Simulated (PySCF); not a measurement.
# C5H8O (SMILES O=C1CCCC1): what the fields show

| atom | x (Å) | y (Å) | z (Å) |
| --- | --- | --- | --- |
| O | 0.9797 | 2.1848 | -0.8934 |
| C | 0.5201 | 1.1585 | -0.4689 |
| C | 1.3077 | -0.0969 | -0.1148 |
| C | 0.2520 | -1.1864 | 0.0492 |
| C | -0.9741 | -0.4298 | 0.5796 |
| C | -0.9542 | 0.8851 | -0.1949 |
| H | 2.0952 | -0.2912 | -0.8564 |
| H | 1.8158 | 0.1107 | 0.8443 |
| H | 0.5669 | -2.0089 | 0.7070 |
| H | 0.0170 | -1.6294 | -0.9334 |
| H | -0.8481 | -0.2312 | 1.6573 |
| H | -1.9102 | -0.9943 | 0.4632 |
| H | -1.4433 | 0.7775 | -1.1797 |
| H | -1.4269 | 1.7451 | 0.3005 |

Geometry: PBE0-D3(BJ)/def2-SVP.

These are results of DFT single point, gas phase, functional PBE0 (PySCF), not measurements.

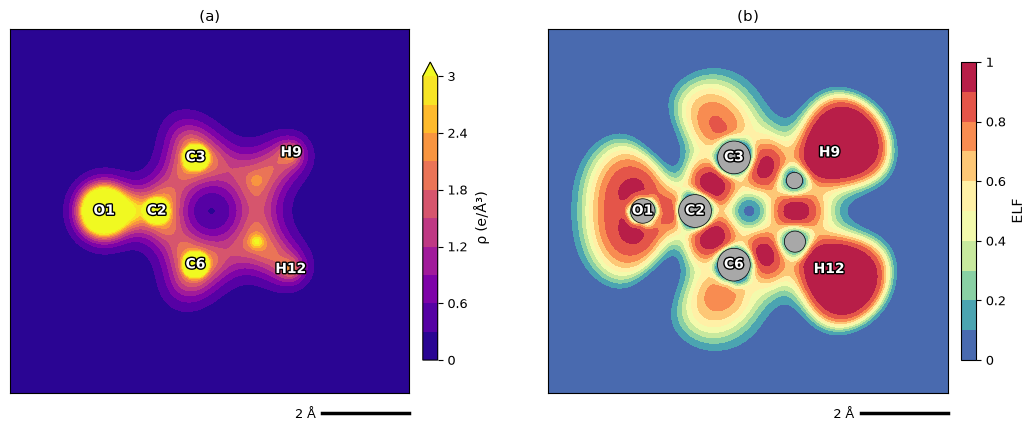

Figure 1. (a) total electron density; (b) electron localisation function on the plane of atoms O1, C2 and C6. Grey discs cover the atomic cores in the ELF map.

### What do the fields say about this system?

Atoms in the plane: O, C and H. C–O (1.20 Å): the density is about 3.4 e/Å³ at the midpoint; the ELF peaks at about 0.85 between the atoms: a multiple bond. C–C (1.52 Å): ρ is about 1.7 e/Å³ halfway; the ELF peaks at about 0.95 between the atoms, as expected for a shared electron pair. The ELF also peaks beside O1, away from the bonds: lone-pair regions.

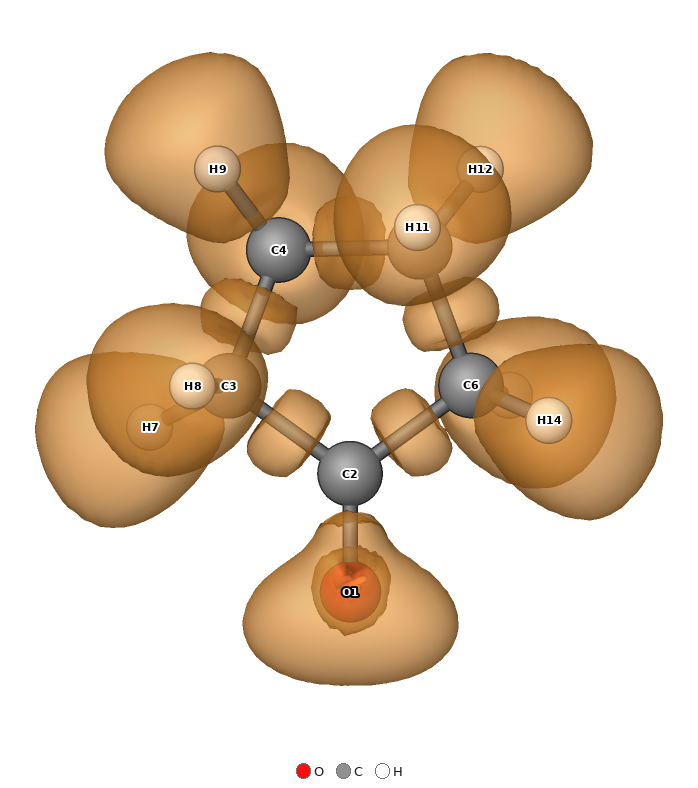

Figure 2. Isosurface of the ELF at 0.75 (orange), seen across its widest extent. Only the valence region is drawn (cores and ρ < 0.01 e/Å³ removed).

### What do the ELF domains correspond to?

At this value the surface marks out five regions between bonded C–C atoms (shared pairs), eight regions around hydrogen nuclei and one region on O in which the atom's valence shell and bonds are merged.

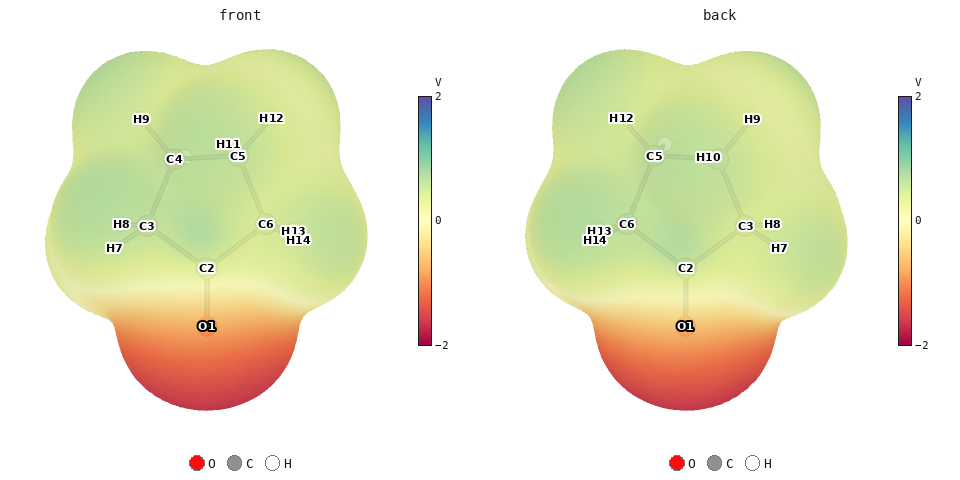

Figure 3. The molecular electrostatic potential painted on the density surface at 0.001 e/bohr³, seen from the front and from behind; red is negative and blue positive.

### Describe the electrostatic potential map.

The most negative region (about −1.6 V) lies over O1, the most positive (about +0.7 V) over C2, H8 and H13. O1 is the likeliest acceptor of a hydrogen bond.

### How polar is the molecule by this calculation?

Its dipole moment is 3.13 D.

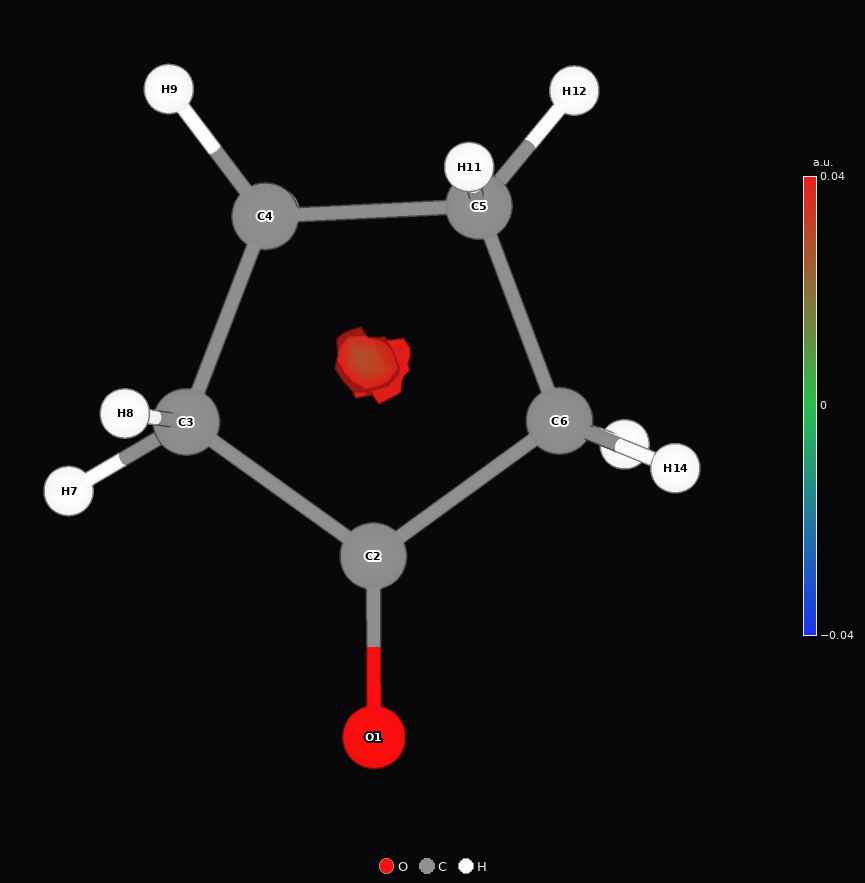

Figure 4. Non-covalent interaction (NCI) plot: the surface where the reduced density gradient is 0.5, for densities under 0.05 a.u., coloured by sign(λ₂)ρ; seen at a tilt.

### Which non-covalent interactions does the plot reveal?

Inside the ring or cage of C2, C3, C4, C5 and C6: steric crowding (red).

Cost: the PySCF run behind this (14 atoms in its input) needed 20 s of wall time on one thread of Arm Neoverse V1, with a peak memory of 0.68 GiB. The host was shared, so the time is rough.
